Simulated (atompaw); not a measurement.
## Pseudopotential generation for Mn

System: manganese (Mn, Z = 25), core [Ne] 3s2, reference valence 3p6 3d6 4s1 4p0, valence charge 13.
Method: PAW (atompaw) potential, PBEsol, scalar-relativistic, made with atompaw 4.2.0.5.

## Input
```
Mn 25
GGA-PBESOL scalarrelativistic loggrid 1500 logderivrange -6 5 276
4 4 3 0 0 0
4 0 1
4 1 0
3 2 6
0 0 0
c
c
c
v
c
v
v
v
2
2.55 2.45 1.70 2.00
y
3.85
n
n
y
0.05
n
bloechl besselshape
3 0 vpsmatchnc
```

The lines that ask for output files, and the closing END, are left off the end of the input.

Run as:
```bash
atompaw < Mn.input > Mn.log
```

## Log
```
 Completed calculations for Mn (AE)

 Exchange-correlation type: GGA, Perdew-Burke-Ernzerhof modified (PBEsol)

 Radial integration grid is logarithmic
 r0 =   3.3078265E-04 h =   8.2695663E-03   n =      1500 rmax =   8.0000000E+01

 Scalar relativistic calculation

 AEatom converged in  39 iterations
   nz     =  25.00
   delta  =       6.864187786288E-17

 All Electron Orbital energies:
  n  l      occupancy      energy
  1  0      2.0000000E+00 -4.7174699E+02
  2  0      2.0000000E+00 -5.4266447E+01
  3  0      2.0000000E+00 -5.9812890E+00
  4  0      1.0000000E+00 -3.0435787E-01
  2  1      6.0000000E+00 -4.5939626E+01
  3  1      6.0000000E+00 -3.7013403E+00
  4  1      0.0000000E+00 -6.5215292E-02
  3  2      6.0000000E+00 -2.4928378E-01

 Total energy
   Total                    :    -2314.35648191177143

 ---
 Completed calculations for Mn (SC)

 Exchange-correlation type: GGA, Perdew-Burke-Ernzerhof modified (PBEsol)

 Radial integration grid is logarithmic
 r0 =   3.3078265E-04 h =   8.2695663E-03   n =      1500 rmax =   8.0000000E+01

 Scalar relativistic calculation

 SCatom converged in   3 iterations
   nz     =  25.00
   delta  =       9.222530917796E-17

 Valence Electron Orbital energies:
  n  l      occupancy      energy
   4  0      1.0000000E+00 -3.0435787E-01
   3  1      6.0000000E+00 -3.7013403E+00
   4  1      0.0000000E+00 -6.5215292E-02
   3  2      6.0000000E+00 -2.4928378E-01

 Total energy
   Total                    :    -2314.35648191663631
   Valence                  :     -226.91749414109040

 PAW parameters:
       lmax =            2
         rc =    2.5644966740998760
        irc =         1084
   rc_shape =    2.4606091828746788
    rc_vloc =    1.7099925937133740
    rc_core =    2.0009837288953629
   Vloc: VPS match (norm-conservation) with l= 3;e=   0.0000E+00
   Projector type: Bloechl + Gram-Schmidt ortho.
   Bessel compensation charge shape zeroed at   2.4606E+00

 Number of basis functions     6
 No.   n  nodes  l      Energy         Cp coeff         Occ
  1    4    3    0   -0.3043579E+00 -0.1567403E+02  0.1000000E+01
  2  999    4    0    0.3850000E+01 -0.2087984E+02  0.0000000E+00
  3    3    1    1   -0.3701340E+01 -0.1028475E+01  0.6000000E+01
  4    4    2    1   -0.6521529E-01 -0.1131137E+01  0.0000000E+00
  5    3    0    2   -0.2492838E+00  0.2704106E+01  0.6000000E+01
  6  999    1    2    0.5000000E-01  0.3236013E+01  0.0000000E+00

 Eigenvalues of overlap operator (in the basis of projectors):
    1        1.55861008E-02
    2        2.99923074E-02
    3        3.96659937E-02
    4        6.92705771E-01
    5        5.58963789E+00
    6        2.20086747E+01

 Orbital leakage outside PAW augmentation regions
   orb  is_core?  %out_of_sphere
   1 0    T          -0.00
   2 0    T          -0.00
   3 0    T           0.04
   4 0    F          67.81
   2 1    T           0.00
   3 1    F           0.17
   4 1    F          90.40
   3 2    F           9.80

 Summary of PAW energies
   Total valence energy     :   -226.91749585433442
   Smooth energy            :    -31.28245170485084
   One center               :   -195.63504414948358
   Smooth kinetic           :     77.91224017170869
   Vloc energy              :    -93.10397692218912
   Smooth exch-corr         :    -18.18362449800763
   One-center xc            :    -83.71169636584617
```

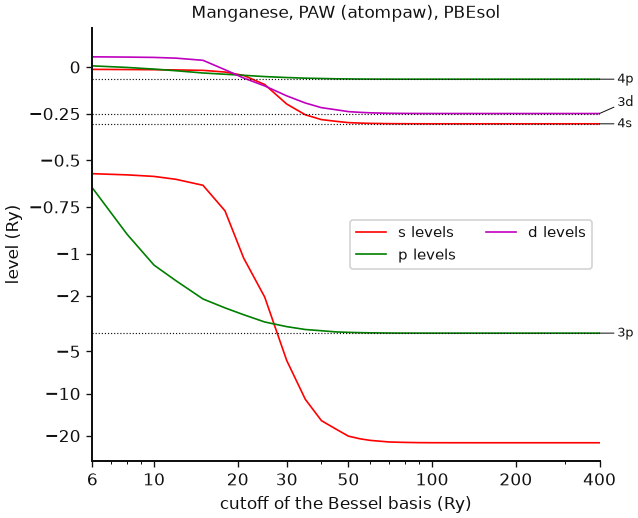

*The pseudo-atom Hamiltonian at the reference potential is diagonalised in spherical Bessel functions (20 bohr box) up to the cutoff. Curves: the lowest levels of each channel that holds a bound state. Dotted lines: the all-electron valence levels.*

- Ghost states: ghost state below the valence levels: s at -305.8 eV. A ghost is a state of the pseudo-atom that lies below a valence level of its channel, or is bound in a channel without one, and matches no all-electron valence level; bound levels above the valence ones can be real empty states. In Ry: s -22.48.
- Onset of the ghost: the lowest s curve lies clearly below the lowest valence level of its channel already at the lowest cutoff, 6 Ry, and ends at -22.48 Ry.
- All-electron valence levels: 4s: -0.30 Ry; 3p: -3.7 Ry; 4p: -0.07 Ry; 3d: -0.25 Ry.

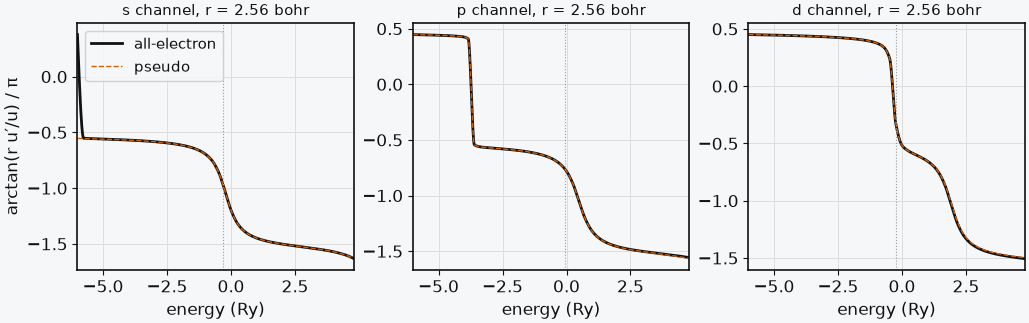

*Unwrapped phase arctan(r u′/u) in units of π against energy, all-electron (solid) and pseudo (dashed); the pseudo phase is matched to the all-electron one at the reference energy. Here u = r R(r). A near-vertical step is a level narrower than the spacing of the points behind the curves. The dotted line marks the reference energy of the channel.*

- Ghost states: Going away from the reference energies, the phases part by more than π/2 in: s at about -5.9 Ry (below its reference energy, pseudo phase lower, at the 3s core level, which only the all-electron atom has). Such a step is either a state that only one of the two atoms has or an ordinary level shifted in energy. The separate test gives: ghost state below the valence levels: s at -305.8 eV. The bound ghosts lie below the range of the plot.
- Range over which the phases agree within 0.05 rad: s: from about -5.9 Ry upwards; p: over the whole range drawn; d: over the whole range drawn.

## Key numbers

- outcome: generated, with a ghost state
- cutoffs needed: 90 Ry and 110 Ry (the cutoffs, on a coarse ladder, from which the occupation-weighted sum of valence levels, in a spherical-Bessel basis at the reference potential, stays within 10 and 1 mRy of its value at 400 Ry); ghost states and empty shells don't enter this sum
- ghost test: ghost state below the valence levels: s at -305.8 eV (spherical-Bessel basis up to 400 Ry, 20 bohr box)
- lowest eigenvalue of the overlap operator S in a Bessel basis (separate test): 0.014 (s channel)
- overlap eigenvalues printed by atompaw (projector basis): 0.0156, 0.03, 0.0397, 0.693, 5.59, 22
- share of each valence orbital outside the PAW sphere: 4s 68 %, 3p 0 %, 4p 90 %, 3d 10 %
- range over which the phases arctan(r u′/u) at the test radius agree within 0.05 rad (a looser test near the poles than one of phase shifts): s: from about -5.9 Ry upwards; p: over the whole range computed; d: over the whole range computed
- valence energy, all-electron and PAW: −226.9175 and −226.9175 Ry
- hardware: 1 CPU thread, shared host
- wall time: 3.8 s

## Remarks

The potential has a bound ghost state, so it can't be used as it stands. The overlap operator is close to singular, which makes the set fragile in plane-wave runs.
